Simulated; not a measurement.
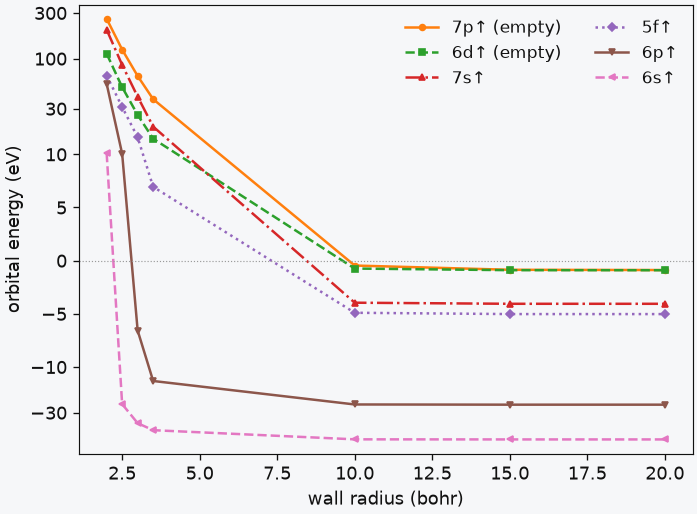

A free Cf atom in the configuration [Rn] 5f10 7s2 (high spin). It is put inside a hard spherical wall of varying radius. Theory: scalar-relativistic Kohn-Sham, PBE, spin-polarised, spherical densities, point nucleus (computed with the in-house radial solver). The plot shows the outer orbital energies (spin up), on a scale that is linear within ±10 eV and logarithmic beyond.

> How do the levels move, and do any cross?

The levels rise as the wall closes in: 7p↑ goes from −0.888 eV at 20 bohr to 260.7 eV at 2 bohr and passes zero between 10 and 3.5 bohr. On compression 6d↑ drops below 7s↑ between 10 and 3.5 bohr; the level of higher l rises less. The fastest to rise is 7p↑ (by 261.6 eV), the slowest 6s↑ (by 67.5 eV): the wall presses hardest on the most extended orbitals.

Timing: 7 timed runs behind this took 0.37 to 0.45 s of wall time each (median 0.41 s), on one thread (processor not recorded).
